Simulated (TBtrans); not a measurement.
# What passes: Sb chain with an S atom on top of one atom

The transmission of a Sb chain with an S atom on top of one atom, at zero bias (PBEsol in SIESTA and TBtrans, DZP basis). The grey steps count the channels that the perfect lead has open at each energy, the most that could pass. The atoms stand where they were built, without relaxation. Spin–orbit coupling is left out. Both spins are treated alike.

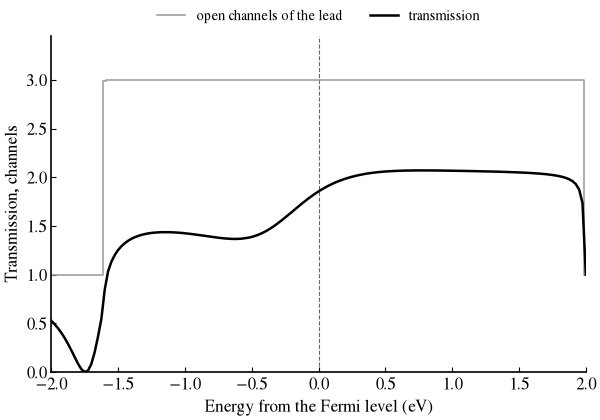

At the Fermi level the lead offers three channels for each spin, of which 1.85 get through. That makes a conductance of 1.85 G₀ (G₀ = 2e²/h). The leads are straight, evenly spaced chains, which a free chain of such atoms needn't be.

Unless a measurement is named, the values are calculated.

Measured cost: 2.5 s on 2 MPI ranks of Arm Neoverse V1, shared host (TBtrans, transmission, PBEsol, Sb11S, 12 atoms, k-mesh 1×1×2, basis DZP, transverse mesh 1×1). The earlier runs whose files it reads are not counted.
